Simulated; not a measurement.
# ReS: magnetic states, part 3 of 4

The task, for ReS: relax the cell, then find which magnetic order is lowest.

DFT PBE, scalar-relativistic, plane waves, PAW for the base; runs at other levels say so in their headings and inputs. Steps at another level of theory say so in their titles or inputs.

## (4) Full relaxation

input.yaml reads:

```yaml
crystal:
  lattice:
    - [3.6674245962, 0.0, 0.0]
    - [-1.8337122981, 3.1760828667, 0.0]
    - [0.0, 0.0, 5.2131301538]
  atoms:
    - { symbol: Re, position: [0.0, 0.0, 0.0] }
    - { symbol: Re, position: [0.0, 0.0, 0.5] }
    - { symbol: S, position: [0.3333333333, 0.6666666667, 0.25] }
    - { symbol: S, position: [0.6666666667, 0.3333333333, 0.75] }
basis:
  ecutwfc: 420
kpoints:
  mp_grid: { grid: [12, 12, 8] }
hamiltonian:
  xc: pbe
scf:
  occupations: { method: gaussian, width: 0.1 }
output:
  forces: true
  stress: true
  eigenvalues: true
  write_density: true
  write_potential: true
  elf: true
  volumetric_format: npy
relax:
  adjacent_minimum: "off"
  f_tol: 0.01
  max_steps: 80
  cell: { stress_tol: 0.05 }
```

Run with:

```console
> dft run input.yaml --threads 1 --pin off --max-ram 2560MiB --backend cpu --events-out ev --progress --plain --runs-dir out
```

Log:

```text
Warning: RAYON_NUM_THREADS=1 ignored (pool sized by the plan → 1); use --threads N
Engine: dft, x86_64-unknown-linux-gnu
Pseudopotentials: kind: paw
Pseudopotential: Re, paw, valence charge 15, recommended cutoff 420 eV (normal), Re.paw
Pseudopotential: S, paw, valence charge 6, recommended cutoff 420 eV (normal), S.paw
Functional definition: PBE
  parameter kappa = 0.804
  parameter beta = 0.06672455060314922
  exchange = pbe_x(kappa = kappa, mu = beta*pi^2/3)
  correlation = pbe_c(beta = beta)
Crystal: 4 atoms, lattice volume = 60.723 Å³
Basis set: ecut = 420 eV, 1169 PW (Γ), exchange–correlation on 50×50×72 points (8 copies of the dense FFT grid, shifted against one another)
Bands: 26, of which v1, the nominal top of the filled ones, is band 21 counted from 1 (20 counted from 0)
Symmetry: 24 space group operations
Space group: P63/mmc (ITA 194), of the structure as read, at distance tolerance 3.9e-5 Å
k-points: 95 of 1152
Non-local potential: Re, projectors of the file, l = 0: 3, l = 1: 2, l = 2: 2, l = 3: 1
Non-local potential: S, projectors of the file, l = 0: 2, l = 1: 2, l = 2: 2
PAW form: soft (Blöchl's): semilocal exchange-correlation on the pseudo side does not see the compensation charge
PAW one-centre angular grid: Re, 590 points (default); XC on 64 Gauss nodes
PAW one-centre angular grid: S, 110 points (default); XC on 64 Gauss nodes
Initial density: superposition of atomic densities (neutral atoms: chi_scale 0, normalization atom), corrected by the library's trained network
Initial wavefunctions: pseudopotential atomic-orbital guess
Functional: x = pbe(κ = 0.804, μ = 0.2195149727645171), c = pbe(β = 0.06672455060314922)
SCF iter   1: F=—  HF=-23538.478179 eV  |F-HF|=—  |Δ(HF+E_count)|=         —  Δρ=8.20e-3  dr2=1.41e-2  ethr=1.77e-3  ⟨swp⟩=5.1  Hψ=10541  notcnv=0
preconditioner: auto → Kerker (q_TF=auto, 2.566 Å⁻¹)  [metal: Δε(μ)=0.032 eV  Ē_g=7.766 eV  σ=0.100 eV  W_gap=0.18  n_scr=22 (ndim 8)  ℏωp=24.3 eV  f_vac=0.000  D(μ)=2.58/eV (n_scr^D=22)]
SCF iter   2: F=—  HF=-23538.477766 eV  |F-HF|=—  |Δ(HF+E_count)|=   4.12e-4  Δρ=4.63e-3  dr2=4.98e-3  ethr=3.36e-5  ⟨swp⟩=1.9  Hψ=3478  notcnv=0
SCF iter   3: F=—  HF=-23538.478218 eV  |F-HF|=—  |Δ(HF+E_count)|=   4.52e-4  Δρ=4.70e-4  dr2=1.07e-4  ethr=1.19e-5  ⟨swp⟩=2.8  Hψ=4249  notcnv=0
SCF iter   4: F=—  HF=-23538.478225 eV  |F-HF|=—  |Δ(HF+E_count)|=   6.65e-6  Δρ=1.28e-4  dr2=9.77e-6  ethr=2.56e-7  ⟨swp⟩=2.3  Hψ=3338  notcnv=0
SCF iter   5: F=—  HF=-23538.478356 eV  |F-HF|=—  |Δ(HF+E_count)|=   1.32e-4  Δρ=3.66e-5  dr2=6.65e-7  ethr=2.33e-8  ⟨swp⟩=2.4  Hψ=3614  notcnv=0
SCF iter   6: F=-23538.478357 eV  HF=-23538.478357 eV  |F-HF|=2.45e-8  |Δ(HF+E_count)|=   3.23e-7  Δρ=1.03e-5  dr2=4.32e-8  ethr=2.38e-10  ⟨swp⟩=10.9  Hψ=17829  notcnv=0
SCF 1 converged in 6 iterations: F = -23538.478357 eV  dr2 = 4.32e-8
relax step   1: F+E_penalty+E_count = -23538.47835667 eV  Δ(F+E_penalty+E_count) = +0.000e0 eV  max|allowed force component| = 2.429e-17 eV/Å  Δτ_max = 0.0000 Å  P = -0.065 GPa  Ω = 60.723 Å³  (6 SCF iters, dr2 threshold 1.00e-7 eV, accepted)
Crystal: 4 atoms, lattice volume = 60.685 Å³
Initial density: handed on by an earlier stage of this run
Initial wavefunctions: those handed on with the density
iter 1 solved again at ethr=1.06e-6 eV; its pass at ethr=3.10e-3 eV (dr2=4.45e-4 eV) is discarded
SCF iter   1: F=—  HF=-23538.480508 eV  |F-HF|=—  |Δ(HF+E_count)|=         —  Δρ=9.69e-4  dr2=4.21e-4  ethr=1.06e-6  ⟨swp⟩=2.1  Hψ=14087  notcnv=0
preconditioner: auto → Kerker (q_TF=auto, 2.566 Å⁻¹)  [metal: Δε(μ)=0.023 eV  Ē_g=7.763 eV  σ=0.100 eV  W_gap=0.13  n_scr=22 (ndim 8)  ℏωp=24.3 eV  f_vac=0.000  D(μ)=2.58/eV (n_scr^D=22)]
SCF iter   2: F=—  HF=-23538.480455 eV  |F-HF|=—  |Δ(HF+E_count)|=   5.34e-5  Δρ=5.79e-4  dr2=1.56e-4  ethr=1.00e-6  ⟨swp⟩=1.0  Hψ=2474  notcnv=0
SCF iter   3: F=—  HF=-23538.480546 eV  |F-HF|=—  |Δ(HF+E_count)|=   9.14e-5  Δρ=5.57e-5  dr2=1.15e-6  ethr=3.72e-7  ⟨swp⟩=2.2  Hψ=3590  notcnv=0
iter 4 did not close the SCF: its close was put off for the readings that it lacked (scf_convergence_deferred on its scf_iter line)
SCF iter   4: F=-23538.480546 eV  HF=-23538.480546 eV  |F-HF|=4.37e-11  |Δ(HF+E_count)|=   3.26e-7  Δρ=1.04e-5  dr2=9.51e-8  ethr=2.74e-9  ⟨swp⟩=2.3  Hψ=4253  notcnv=0
iter 5 did not close the SCF: its close was put off for the readings that it lacked (scf_convergence_deferred on its scf_iter line)
SCF iter   5: F=-23538.480546 eV  HF=-23538.480546 eV  |F-HF|=5.21e-9  |Δ(HF+E_count)|=   1.60e-8  Δρ=3.44e-6  dr2=8.26e-9  ethr=2.26e-10  ⟨swp⟩=2.4  Hψ=3548  notcnv=0
SCF iter   6: F=-23538.480546 eV  HF=-23538.480546 eV  |F-HF|=4.80e-10  |Δ(HF+E_count)|=   5.92e-9  Δρ=8.62e-7  dr2=3.96e-10  ethr=1.97e-11  ⟨swp⟩=5.1  Hψ=13649  notcnv=0
SCF 2 converged in 6 iterations: F = -23538.480546 eV  dr2 = 3.96e-10
relax step   2: F+E_penalty+E_count = -23538.48054644 eV  Δ(F+E_penalty+E_count) = -2.190e-3 eV  max|allowed force component| = 3.990e-17 eV/Å  Δτ_max = 0.0000 Å  P = -0.381 GPa  Ω = 60.685 Å³  energy of the carried Pulay correction = +4.514e-6 eV  (6 SCF iters, dr2 threshold 4.00e-7 eV, accepted)
Crystal: 4 atoms, lattice volume = 57.562 Å³
Basis set: ecut = 420 eV, 1105 PW (Γ), exchange–correlation on 50×50×72 points (8 copies of the dense FFT grid, shifted against one another)
iter 1 solved again at ethr=9.02e-5 eV; its pass at ethr=3.10e-3 eV (dr2=3.79e-2 eV) is discarded
SCF iter   1: F=—  HF=-23538.427306 eV  |F-HF|=—  |Δ(HF+E_count)|=         —  Δρ=9.88e-3  dr2=3.85e-2  ethr=9.02e-5  ⟨swp⟩=1.2  Hψ=13878  notcnv=0
preconditioner: auto → Kerker (q_TF=auto, 2.589 Å⁻¹)  [metal: Δε(μ)=0.016 eV  Ē_g=8.124 eV  σ=0.100 eV  W_gap=0.09  n_scr=22 (ndim 8)  ℏωp=25.0 eV  f_vac=0.000  D(μ)=2.86/eV (n_scr^D=22)]
SCF iter   2: F=—  HF=-23538.421555 eV  |F-HF|=—  |Δ(HF+E_count)|=   5.75e-3  Δρ=5.77e-3  dr2=1.37e-2  ethr=9.02e-5  ⟨swp⟩=1.0  Hψ=2474  notcnv=0
SCF iter   3: F=—  HF=-23538.418781 eV  |F-HF|=—  |Δ(HF+E_count)|=   2.77e-3  Δρ=6.65e-4  dr2=1.58e-4  ethr=3.27e-5  ⟨swp⟩=2.6  Hψ=4016  notcnv=0
SCF iter   4: F=—  HF=-23538.418841 eV  |F-HF|=—  |Δ(HF+E_count)|=   6.09e-5  Δρ=1.19e-4  dr2=7.76e-6  ethr=3.77e-7  ⟨swp⟩=2.6  Hψ=3972  notcnv=0
SCF iter   5: F=—  HF=-23538.418846 eV  |F-HF|=—  |Δ(HF+E_count)|=   4.14e-6  Δρ=3.31e-5  dr2=6.87e-7  ethr=1.85e-8  ⟨swp⟩=2.1  Hψ=3491  notcnv=0
SCF iter   6: F=-23538.418846 eV  HF=-23538.418846 eV  |F-HF|=6.19e-9  |Δ(HF+E_count)|=   3.72e-7  Δρ=7.60e-6  dr2=3.46e-8  ethr=9.52e-10  ⟨swp⟩=9.7  Hψ=17702  notcnv=0
SCF 3 converged in 6 iterations: F = -23538.418846 eV  dr2 = 3.46e-8
relax step   3: F+E_penalty+E_count = -23538.41884591 eV  Δ(F+E_penalty+E_count) = +6.170e-2 eV  max|allowed force component| = 8.095e-18 eV/Å  Δτ_max = 0.0000 Å  P = +7.354 GPa  Ω = 57.562 Å³  energy of the carried Pulay correction = +1.434e-3 eV  (6 SCF iters, dr2 threshold 4.00e-7 eV, rejected (line search))
[... from here on, the SCF cycles and remarks between the steps are left out ...]
relax step   4: F+E_penalty+E_count = -23538.48376683 eV  Δ(F+E_penalty+E_count) = -3.220e-3 eV  max|allowed force component| = 9.252e-18 eV/Å  Δτ_max = 0.0000 Å  P = -0.357 GPa  Ω = 60.449 Å³  energy of the carried Pulay correction = +9.477e-5 eV  (9 SCF iters, accepted)
relax step   5: F+E_penalty+E_count = -23538.48569905 eV  Δ(F+E_penalty+E_count) = -1.932e-3 eV  max|allowed force component| = 1.850e-17 eV/Å  Δτ_max = 0.0000 Å  P = -0.037 GPa  Ω = 60.152 Å³  energy of the carried Pulay correction = +2.178e-4 eV  (6 SCF iters, dr2 threshold 4.00e-7 eV, accepted)
relax step   6: F+E_penalty+E_count = -23538.47671035 eV  Δ(F+E_penalty+E_count) = +8.989e-3 eV  max|allowed force component| = 1.619e-17 eV/Å  Δτ_max = 0.0000 Å  P = +0.395 GPa  Ω = 59.472 Å³  energy of the carried Pulay correction = +4.836e-4 eV  (6 SCF iters, dr2 threshold 1.73e-7 eV, rejected (line search))
relax step   7: F+E_penalty+E_count = -23538.48631753 eV  Δ(F+E_penalty+E_count) = -6.185e-4 eV  max|allowed force component| = 1.388e-17 eV/Å  Δτ_max = 0.0000 Å  P = -0.044 GPa  Ω = 60.071 Å³  energy of the carried Pulay correction = +2.482e-4 eV  (8 SCF iters, accepted)
relax step   8: F+E_penalty+E_count = -23538.48394294 eV  Δ(F+E_penalty+E_count) = +2.375e-3 eV  max|allowed force component| = 1.388e-17 eV/Å  Δτ_max = 0.0000 Å  P = +0.208 GPa  Ω = 59.689 Å³  energy of the carried Pulay correction = +3.987e-4 eV  (6 SCF iters, dr2 threshold 9.23e-8 eV, rejected (line search))
relax step   9: F+E_penalty+E_count = -23538.48670203 eV  Δ(F+E_penalty+E_count) = -3.845e-4 eV  max|allowed force component| = 2.776e-17 eV/Å  Δτ_max = 0.0000 Å  P = -0.015 GPa  Ω = 59.954 Å³  energy of the carried Pulay correction = +2.931e-4 eV  (7 SCF iters, accepted)
relax step  10: F+E_penalty+E_count = -23538.48670590 eV  Δ(F+E_penalty+E_count) = -3.869e-6 eV  max|allowed force component| = 3.701e-17 eV/Å  Δτ_max = 0.0000 Å  P = +0.002 GPa  Ω = 59.964 Å³  energy of the carried Pulay correction = +2.901e-4 eV  (6 SCF iters, accepted)
Initial wavefunctions: pseudopotential atomic-orbital guess (no wavefunctions were taken with the density)
iter 1 solved again at ethr=2.12e-7 eV; its pass at ethr=3.10e-3 eV (dr2=8.92e-5 eV) is discarded
SCF iter   1: F=—  HF=-23538.486409 eV  |F-HF|=—  |Δ(HF+E_count)|=         —  Δρ=9.75e-5  dr2=6.64e-7  ethr=2.12e-7  ⟨swp⟩=3.0  Hψ=16914  notcnv=0
preconditioner: auto → Kerker (q_TF=auto, 2.571 Å⁻¹)  [metal: Δε(μ)=0.053 eV  Ē_g=7.834 eV  σ=0.100 eV  W_gap=0.28  n_scr=22 (ndim 8)  ℏωp=24.5 eV  f_vac=0.000  D(μ)=2.43/eV (n_scr^D=22)]
SCF iter   2: F=—  HF=-23538.486490 eV  |F-HF|=—  |Δ(HF+E_count)|=   8.16e-5  Δρ=5.00e-5  dr2=1.65e-7  ethr=1.58e-9  ⟨swp⟩=2.6  Hψ=4365  notcnv=0
SCF iter   3: F=—  HF=-23538.486491 eV  |F-HF|=—  |Δ(HF+E_count)|=   3.39e-7  Δρ=3.28e-6  dr2=1.53e-9  ethr=3.92e-10  ⟨swp⟩=2.8  Hψ=4529  notcnv=0
iter 4 did not close the SCF: its close was put off for the readings that it lacked (scf_convergence_deferred on its scf_iter line)
SCF iter   4: F=-23538.486491 eV  HF=-23538.486491 eV  |F-HF|=7.28e-12  |Δ(HF+E_count)|=   1.07e-9  Δρ=2.40e-7  dr2=1.42e-11  ethr=3.65e-12  ⟨swp⟩=2.9  Hψ=4371  notcnv=0
iter 5 did not close the SCF: its close was put off for the readings that it lacked (scf_convergence_deferred on its scf_iter line)
SCF iter   5: F=-23538.486491 eV  HF=-23538.486491 eV  |F-HF|=7.28e-12  |Δ(HF+E_count)|=  7.28e-12  Δρ=5.70e-8  dr2=2.08e-12  ethr=1.00e-12  ⟨swp⟩=1.0  Hψ=2470  notcnv=0
iter 6 did not close the SCF: its close was put off for the readings that it lacked (scf_convergence_deferred on its scf_iter line)
SCF iter   6: F=-23538.486491 eV  HF=-23538.486491 eV  |F-HF|=7.28e-12  |Δ(HF+E_count)|=    0.00e0  Δρ=1.20e-8  dr2=1.18e-13  ethr=1.00e-12  ⟨swp⟩=1.0  Hψ=2470  notcnv=0
iter 7 did not close the SCF: its close was put off for the readings that it lacked (scf_convergence_deferred on its scf_iter line)
SCF iter   7: F=-23538.486491 eV  HF=-23538.486491 eV  |F-HF|=7.28e-12  |Δ(HF+E_count)|=  7.28e-12  Δρ=3.91e-9  dr2=1.01e-14  ethr=1.00e-12  ⟨swp⟩=1.0  Hψ=2470  notcnv=0
SCF iter   8: F=-23538.486491 eV  HF=-23538.486491 eV  |F-HF|=3.64e-12  |Δ(HF+E_count)|=  1.82e-11  Δρ=8.72e-10  dr2=4.61e-16  ethr=1.00e-12  ⟨swp⟩=2.5  Hψ=6750  notcnv=0
SCF 11 converged in 8 iterations: F = -23538.486491 eV  dr2 = 4.61e-16
relax step  11: F+E_penalty+E_count = -23538.48649081 eV  Δ(F+E_penalty+E_count) = +2.151e-4 eV  max|allowed force component| = 3.730e-17 eV/Å  Δτ_max = 0.0000 Å  P = -0.001 GPa  Ω = 59.964 Å³  stress off target by 1.84e-2 GPa  SCF on the basis re-selected at this cell (its energy is not comparable with the rows above)  (8 SCF iters)
basis re-selected at this cell: Δ(F+E_penalty+E_count) = +2.151e-4 eV, ΔP = -0.003 GPa vs the last step (what re-selecting the basis moved, of the pressure what is left beyond the Pulay correction that the steps carried, after the strain that the cell walked since its last selection, with what the two solves' SCF thresholds leave and, on support functions, any second-order correction that the steps lacked; it is no measure of the basis error at this ecutwfc). This SCF's stress stands 1.84e-2 GPa from its target on what of the cell is left free (relax.cell.stress_tol is 5.00e-2 GPa) and its largest allowed force component is 3.73e-17 eV/Å (relax.f_tol is 1.00e-2 eV/Å): within both
SCF converged after 8 iterations
Free energy (F): -23538.486491 eV
Harris-Foulkes:  -23538.486491 eV  (|F-HF|=3.64e-12)
Internal energy: -23538.474336 eV  (E = F + TS)
E sigma→0 (E₀):  -23538.480414 eV
Entropy (-TS):   -0.012154 eV (-3.039 meV/atom)
Fermi energy:    17.666178 eV
--- Per-component energies (eV) ---
  E_band       = -238.908747
  E_kinetic    = 1305.645800
  E_local      = -2341.878765  (includes V_loc(G=0)·N_el)
  E_nonlocal   = 158.474905
  E_hartree    = 860.428416
  E_xc         = -1002.402782
  E_vxc        = -784.238150  (∫ρ·V_xc dr)
  E_paw        = -18520.432739  (= ΣΔE_a)
  E_vpaw       = -297.769210  (= ΣTr[D̂ρ^β])
  E_aug_tail   = -0.000160  (compensation charges beyond the density's cutoff)
  E_ewald      = -3998.309012
  E_smearing   = -0.012154  (= −TS)
  E_closure    = -0.000000  (closes the sum)
  Σ components = -23538.486491   (vs F -23538.486491, Δ=0.00e0)
--- Forces (eV/Å), atoms counted from 1 ---
  atom   1  Re     0.00000000    -0.00000000     0.00000000
  atom   2  Re     0.00000000     0.00000000     0.00000000
  atom   3  S      0.00000000     0.00000000     0.00000000
  atom   4  S     -0.00000000     0.00000000     0.00000000
  max |Σ_I F_I| component: 3.47e-18 eV/Å
--- Stress (GPa, compression-positive) ---
       -0.010270      -0.000000      -0.000000
       -0.000000      -0.010270       0.000000
       -0.000000       0.000000       0.018368
  P = ⅓ Tr σ = -0.0007 GPa (-0.007 kbar)
--- Band table (eV; the first three rows and the last of 95) ---
  k-point 0: bands = ["-62.4632", "-62.4059", "-25.0284", "-24.3753", "-24.3753", "-24.2756", "-24.2756", "-24.1575", "0.8119", "3.3557", "8.6512", "10.4400", "10.4400", "12.5237", "14.4039", "14.4039", "14.4169", "14.4169", "15.1439", "15.3620", "15.3620", "18.6344", "18.6344", "19.9155", "20.3570", "22.1577"]
  k-point 1: bands = ["-62.4610", "-62.4081", "-24.9969", "-24.3715", "-24.3715", "-24.2795", "-24.2795", "-24.1925", "0.8834", "3.2039", "8.8800", "10.5182", "10.5182", "12.6198", "13.8388", "13.8388", "14.5045", "14.5045", "14.9014", "15.9292", "15.9292", "18.4252", "18.4252", "19.5654", "20.7137", "22.1486"]
  k-point 2: bands = ["-62.4548", "-62.4143", "-24.9066", "-24.3608", "-24.3608", "-24.2911", "-24.2903", "-24.2903", "1.0925", "2.8205", "9.4904", "10.7506", "10.7506", "12.6912", "13.0326", "13.0326", "14.5721", "14.7639", "14.7639", "16.5180", "16.5180", "18.2135", "18.2135", "18.5738", "21.5747", "21.7442"]
  k-point 94: bands = ["-62.4327", "-62.4327", "-24.5923", "-24.5923", "-24.3742", "-24.3742", "-24.3711", "-24.3711", "2.7825", "2.7825", "10.0672", "10.0672", "10.6251", "10.6251", "11.6269", "11.6269", "16.0115", "16.0115", "16.2563", "16.2563", "18.1306", "18.1306", "18.4508", "18.4508", "21.9907", "21.9907"]
--- Relaxed structure (10 steps of the walk, 7 accepted, 1 SCFs on fresh bases) ---
  F+E_penalty+E_count = -23538.48649081 eV   max|allowed force component| = 3.730e-17 eV/Å   (the final SCF, on the basis selected at the relaxed cell)
  cell:  # Å, volume = 59.9637 Å³
    - [3.594890896897656, 1.6846994210321457e-35, 0.0]
    - [-1.797445448448828, 3.113266840546795, 0.0]
    - [0.0, 0.0, 5.357796361315968]
  atoms:
    - { symbol: Re, position: [3.955039703770208e-34, 2.1273820023056017e-35, 2.8862367227792272e-36] }
    - { symbol: Re, position: [3.936986017799984e-34, 1.9714430756694227e-35, 0.5] }
    - { symbol: S, position: [0.33333333333333326, 0.6666666666666665, 0.25] }
    - { symbol: S, position: [0.6666666666666665, 0.33333333333333326, 0.75] }
```

Run time: 51 s. Hardware: 1 thread of Intel Xeon 6975P-C (Granite Rapids), shared host; peak memory 0.47 GiB.

Step by step:

| step | E - E(step 1) (eV/cell) | largest force component (eV/Å) | pressure (GPa) | volume (Å³) |
| --- | --- | --- | --- | --- |
| 1 | 0.0000 | 0.0000 | -0.07 | 60.72 |
| 2 | -0.0022 | 0.0000 | -0.38 | 60.68 |
| 3 | 0.0595 | 0.0000 | 7.35 | 57.56 |
| 4 | -0.0054 | 0.0000 | -0.36 | 60.45 |
| 5 | -0.0073 | 0.0000 | -0.04 | 60.15 |
| 6 | 0.0016 | 0.0000 | 0.39 | 59.47 |
| 7 | -0.0080 | 0.0000 | -0.04 | 60.07 |
| 8 | -0.0056 | 0.0000 | 0.21 | 59.69 |
| 9 | -0.0083 | 0.0000 | -0.01 | 59.95 |
| 10 | -0.0083 | 0.0000 | 0.00 | 59.96 |
| 11 | -0.0081 | 0.0000 | 0.00 | 59.96 |

Step 1 is the start. Step 11 repeats the geometry before it on a plane-wave basis chosen anew for that cell, so its energy need not be comparable with the rows above. Steps 3, 6, 8 were tried and not accepted.

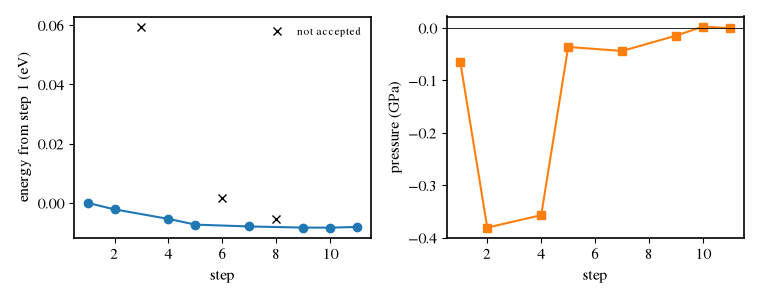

Energy and pressure along the relaxation.

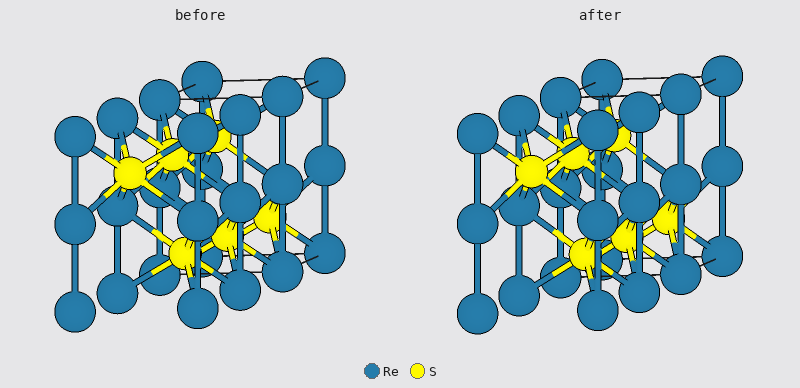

Before and after, at one scale.

|  | before | after | change |
| --- | --- | --- | --- |
| a (Å) | 3.667 | 3.595 | -2.0 % |
| b (Å) | 3.667 | 3.595 | -2.0 % |
| c (Å) | 5.213 | 5.358 | +2.8 % |
| volume (Å³/atom) | 15.18 | 14.99 | -1.3 % |
| shortest distance (Å) | 2.486 | 2.470 | -0.6 % |
| space group (0.01 Å) | P6_3/mmc | P6_3/mmc | same |

Forces and stress were held to the start's 24 operations: a distortion of lower symmetry was not tested.

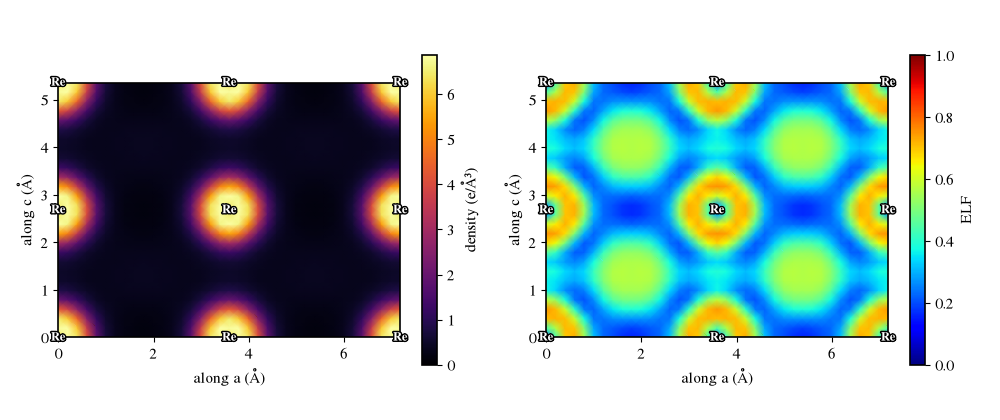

Density (left) and ELF (right) in a lattice plane of the grid's cell (edges 3.59 and 5.36 Å, at 0.000 of the third edge), which holds Re. Only atoms in the plane are labelled. Both are smooth fields of the valence electrons: close to the nuclei they are not physical.

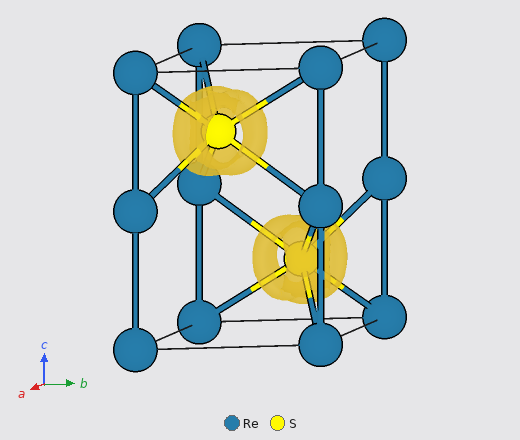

Surface of ELF = 0.79, drawn in one cell.

Maxima of ELF outside the ion cores: 0.86 in the shell around S, 0.8 Å from S; 0.85 on the S–Re line, 0.8 Å from S.

## (5) Start: large parallel starting moments

input.yaml reads:

```yaml
crystal:
  lattice:
    - [3.5948908969, 0.0, 0.0]
    - [-1.7974454484, 3.1132668405, 0.0]
    - [0.0, 0.0, 5.3577963613]
  atoms:
    - { symbol: Re, position: [0.0, 0.0, 0.0], spin: 3.5 }
    - { symbol: Re, position: [0.0, 0.0, 0.5], spin: 3.5 }
    - { symbol: S, position: [0.3333333333, 0.6666666667, 0.25] }
    - { symbol: S, position: [0.6666666667, 0.3333333333, 0.75] }
basis:
  ecutwfc: 420
kpoints:
  mp_grid: { grid: [12, 12, 8] }
hamiltonian:
  xc: pbe
scf:
  occupations: { method: gaussian, width: 0.1 }
  lower_state_search: "off"
output:
  forces: true
  stress: true
  eigenvalues: true
  populations: true
magnetization:
  spin_polarized: true
```

Run with:

```console
> dft run input.yaml --threads 1 --pin off --max-ram 2560MiB --backend cpu --events-out ev --progress --plain --runs-dir out
```

Log (excerpt; [...] marks lines left out):

```text
Warning: RAYON_NUM_THREADS=1 ignored (pool sized by the plan → 1); use --threads N
[...]
[... 4 set-up lines as earlier in the session ...]
[...]
Crystal: 4 atoms, lattice volume = 59.964 Å³
Basis set: ecut = 420 eV, 1145 PW (Γ), exchange–correlation on 50×50×72 points (8 copies of the dense FFT grid, shifted against one another)
[...]
WARN: the starting moments were not kept: the SCF closed with an absolute magnetisation of 1.1e-5 μB, where they sum to 7 μB in size (2 sites). That is at most 0.1 of that sum. Measured as dr2_m measures the in/out step, that magnetisation stands 1.5e-11 eV from none, at or under the [...]
  atom   3  S     -0.00000000     0.00000000     0.00000000
  atom   4  S      0.00000000    -0.00000000     0.00000000
[...]
--- Stress (GPa, compression-positive) ---
       -0.010280       0.000000       0.000000
        0.000000      -0.010280       0.000000
        0.000000       0.000000       0.018393
  P = ⅓ Tr σ = -0.0007 GPa (-0.007 kbar)
--- Band table (eV; the first three rows and the last of 190) ---
[...]
--- Löwdin populations: 4 sites ---
  site symbol       q [e]    m [muB]
     0     Re     14.8054     0.0000
     1     Re     14.8054     0.0000
     2      S      5.9588    -0.0000
     3      S      5.9588    -0.0000
  spilling = 0.011227 (of n_electrons = 42.000000)
```

Wall time 12 s (1 thread of Intel Xeon 6975P-C (Granite Rapids), shared host); peak memory 0.52 GiB.

Result: -5884.6201 eV/atom at zero smearing, pressure 0.00 GPa and no gap on the mesh. The moments have vanished. The log warns that the starting moments were lost.

(Part 3 of 4 ends here.)
